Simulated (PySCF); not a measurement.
# C5H12O (2-pentanol) at 6 levels

Wanted: a comparison of 6 runs (HF/STO-3G, B3LYP/6-31G*, BHLYP/6-31G*, M06-2X/6-31G*, wB97X/6-31G*, SCS-MP2/6-31G*) of C5H12O (2-pentanol). The job is set up through a Python script.

The calculation is run with PySCF 2.14.0.

2 further runs of the same task are left out: 2 set aside as unsound or not needed.

## 1. The molecule

C5H12O: 18 atoms, total charge 0, spin state singlet. As SMILES, `CCCC(C)O`. The C1–H7 distance was set to 1.413 Å, away from the relaxed value.

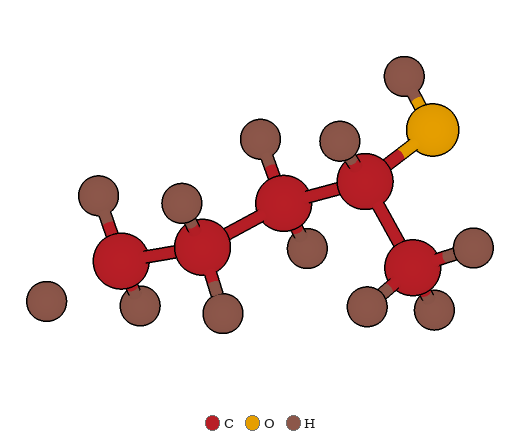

The structure, seen from a chosen angle (carbon red, oxygen amber, hydrogen brown).

## 2. A single-point energy at HF/STO-3G (run 1)

Input file run.py:

```python
from pyscf import gto, scf

mol = gto.M(
    atom='''
C       -0.792918       2.187759      -0.170552
C       -0.423058       0.791849       0.316968
C        0.617122       0.142139      -0.591112
C        1.100452      -1.225741      -0.091142
C        0.018072      -2.295631      -0.173182
O        2.187272      -1.690371      -0.871512
H       -1.751970       2.775410       0.685360
H        0.084302       2.830769      -0.195042
H       -1.210578       2.141789      -1.173822
H       -0.025418       0.854679       1.332918
H       -1.322178       0.175149       0.348958
H        0.209182       0.023859      -1.597392
H        1.483302       0.808869      -0.662522
H        1.425692      -1.124031       0.959648
H        0.444412      -3.256011       0.102748
H       -0.353998      -2.364831      -1.191672
H       -0.802178      -2.065301       0.499138
H        2.874622      -1.015571      -0.885312
''',
    spin=0,
    verbose=3,
    basis='sto-3g',
    max_memory=1860,
)

mf = scf.RHF(mol)
mf.conv_tol = 1e-10
mf.kernel()
if not mf.converged:
    mf = mf.newton().run(mf.mo_coeff, mf.mo_occ)

e_tot = mf.e_tot
print('E(%s) = %.9f' % ('HF', e_tot))
```

Launch:

```sh
$ OMP_NUM_THREADS=1 python run.py
```

Standard output:

```text
converged SCF energy = -267.814189259195
E(HF) = -267.814189259
```

It took 2.1 s on 1 thread of Intel Xeon at 2.70GHz, shared host; peak memory 0.1 GiB.

## 3. A single-point energy at B3LYP/6-31G(d) (spherical functions) (run 2)

Input file geometry.xyz:

```xyz
18

C     -0.792918     2.187759    -0.170552
C     -0.423058     0.791849     0.316968
C      0.617122     0.142139    -0.591112
C      1.100452    -1.225741    -0.091142
C      0.018072    -2.295631    -0.173182
O      2.187272    -1.690371    -0.871512
H     -1.751970     2.775410     0.685360
H      0.084302     2.830769    -0.195042
H     -1.210578     2.141789    -1.173822
H     -0.025418     0.854679     1.332918
H     -1.322178     0.175149     0.348958
H      0.209182     0.023859    -1.597392
H      1.483302     0.808869    -0.662522
H      1.425692    -1.124031     0.959648
H      0.444412    -3.256011     0.102748
H     -0.353998    -2.364831    -1.191672
H     -0.802178    -2.065301     0.499138
H      2.874622    -1.015571    -0.885312
```

Input file calc.py:

```python
from pyscf import gto, dft

mol = gto.Mole()
mol.atom = 'geometry.xyz'
mol.verbose = 3
mol.max_memory = 1860
mol.charge = 0
mol.basis = '6-31g*'
mol.build()

mf = dft.RKS(mol)
mf.xc = 'b3lyp'
mf.conv_tol = 1e-10
mf.grids.level = 5
mf.kernel()
if not mf.converged:
    mf = mf.newton().run(mf.mo_coeff, mf.mo_occ)

energy = mf.e_tot
print('E = %.10f Eh' % energy)
```

Launch:

```sh
$ OMP_NUM_THREADS=1 python calc.py
```

Standard output:

```text
converged SCF energy = -272.938932989621
E = -272.9389329896 Eh
```

It took 51 s on 1 thread of Intel Xeon at 2.70GHz, shared host; peak memory 0.59 GiB.

Run 3 isn't shown in full; the table further down has it.

## 4. The energy at M06-2X/6-31G(d) (spherical functions) (run 4)

Input file input.xyz:

```xyz
18
C5H12O
C     -0.792918     2.187759    -0.170552
C     -0.423058     0.791849     0.316968
C      0.617122     0.142139    -0.591112
C      1.100452    -1.225741    -0.091142
C      0.018072    -2.295631    -0.173182
O      2.187272    -1.690371    -0.871512
H     -1.751970     2.775410     0.685360
H      0.084302     2.830769    -0.195042
H     -1.210578     2.141789    -1.173822
H     -0.025418     0.854679     1.332918
H     -1.322178     0.175149     0.348958
H      0.209182     0.023859    -1.597392
H      1.483302     0.808869    -0.662522
H      1.425692    -1.124031     0.959648
H      0.444412    -3.256011     0.102748
H     -0.353998    -2.364831    -1.191672
H     -0.802178    -2.065301     0.499138
H      2.874622    -1.015571    -0.885312
```

Input file job.py:

```python
from pyscf import gto, dft

mol = gto.M(
    atom='input.xyz',
    charge=0,
    max_memory=1860,
    verbose=3,
    basis='6-31g*',
)

ks = dft.RKS(mol)
ks.xc = 'm06-2x'
ks.conv_tol = 1e-10
ks.grids.level = 5
ks.kernel()
if not ks.converged:
    ks = ks.newton().run(ks.mo_coeff, ks.mo_occ)

energy = ks.e_tot
print('Final energy', energy)
```

Launch:

```sh
$ OMP_NUM_THREADS=1 python job.py
```

Standard output:

```text
converged SCF energy = -272.796627777381
Final energy -272.7966277773813
```

It took 80 s on 1 thread of Intel Xeon at 2.70GHz, shared host; peak memory 0.65 GiB.

Run 5 isn't shown in full; the table further down has it.

## 5. The energy at SCS-MP2/6-31G(d) (spherical functions) (run 6)

Input file run.py:

```python
from pyscf import gto, mp

mol = gto.Mole()
mol.atom = [
    ('C', (-0.792918, 2.187759, -0.170552)),
    ('C', (-0.423058, 0.791849, 0.316968)),
    ('C', (0.617122, 0.142139, -0.591112)),
    ('C', (1.100452, -1.225741, -0.091142)),
    ('C', (0.018072, -2.295631, -0.173182)),
    ('O', (2.187272, -1.690371, -0.871512)),
    ('H', (-1.751970, 2.775410, 0.685360)),
    ('H', (0.084302, 2.830769, -0.195042)),
    ('H', (-1.210578, 2.141789, -1.173822)),
    ('H', (-0.025418, 0.854679, 1.332918)),
    ('H', (-1.322178, 0.175149, 0.348958)),
    ('H', (0.209182, 0.023859, -1.597392)),
    ('H', (1.483302, 0.808869, -0.662522)),
    ('H', (1.425692, -1.124031, 0.959648)),
    ('H', (0.444412, -3.256011, 0.102748)),
    ('H', (-0.353998, -2.364831, -1.191672)),
    ('H', (-0.802178, -2.065301, 0.499138)),
    ('H', (2.874622, -1.015571, -0.885312)),
]
mol.max_memory = 1860
mol.spin = 0
mol.verbose = 4
mol.basis = '6-31g*'
mol.build()

mf = mol.RHF()
mf.conv_tol = 1e-10
mf.kernel()
if not mf.converged:
    mf = mf.newton().run(mf.mo_coeff, mf.mo_occ)

pt = mp.MP2(mf, frozen=6).run()
etot = mf.e_tot + 1.2 * pt.e_corr_os + pt.e_corr_ss / 3
print('E(%s) = %.9f' % ('SCS-MP2', etot))
```

Launch:

```sh
$ OMP_NUM_THREADS=1 python run.py
```

Standard output:

```text
PySCF version 2.14.0

[... 72 lines left out ...]
converged SCF energy = -271.13963206393
[... 1 line left out ...]
******** <class 'pyscf.mp.mp2.RMP2'> ********
nocc = 19, nmo = 102
frozen orbitals 6
E(RMP2) = -271.972678448207  E_corr = -0.833046384276844
E(SCS-RMP2) = -271.96475089256  E_corr = -0.825118828630196
E_corr(same-spin) = -0.201388652886942
E_corr(oppo-spin) = -0.631657731389902
E(SCS-MP2) = -271.964750893
```

Wall time 6 s (1 thread of Intel Xeon at 2.70GHz, shared host); peak memory 0.34 GiB.

## 6. The series

| run | level | integration grid | frozen core orbitals | energy (Eh) | dipole moment (D) of the reference | HOMO energy (eV) | LUMO energy (eV) | wall time |
| --- | --- | --- | --- | --- | --- | --- | --- | --- |
| 1 | HF/STO-3G | – | – | -267.814189 | 1.29 | -9.17 | 12.04 | 2.1 s |
| 2 | B3LYP/6-31G* (spherical functions) | 5 | – | -272.938933 | 1.23 | -7.01 | 1.57 | 51 s |
| 3 | BHLYP/6-31G* (spherical functions) | 5 | – | -272.763694 | 1.33 | -8.92 | 2.90 | 44 s |
| 4 | M06-2X/6-31G* (spherical functions) | 5 | – | -272.796628 | 1.33 | -8.92 | 2.79 | 80 s |
| 5 | wB97X/6-31G* (spherical functions) | 5 | – | -272.867994 | 1.31 | -9.80 | 4.11 | 2.1 min |
| 6 | SCS-MP2/6-31G* (spherical functions) | – | 6 | -271.964751 | 1.40 | -11.36 | 5.59 | 6 s |

## 7. Results

| quantity | value |
| --- | --- |
| run 6: total energy | -271.96475 Eh |
| run 6: dipole moment (Hartree–Fock density) | 1.40 D |
| run 6: HOMO energy (Hartree–Fock orbitals) | -11.36 eV |
| run 6: LUMO energy (Hartree–Fock orbitals) | 5.59 eV |
| run 6: HOMO–LUMO gap (Hartree–Fock orbitals) | 16.95 eV |
| run 6: correlation energy (6 core orbitals frozen) | -825.1 mEh |

In words: Over runs 1, 2, 3, 4, 5 the dipole moment (its size) runs from 1.23 D (B3LYP/6-31G*) to 1.33 D (M06-2X/6-31G*). Over runs 1, 2, 3, 4, 5 the HOMO–LUMO gap runs from 8.59 eV (B3LYP/6-31G*) to 21.21 eV (HF/STO-3G). The two ends differ in method and basis. Totals of different functionals can't be ranked against each other. In run 1 the basis is minimal, so the values are rough. All runs together took 5.1 min, the longest 2.1 min.
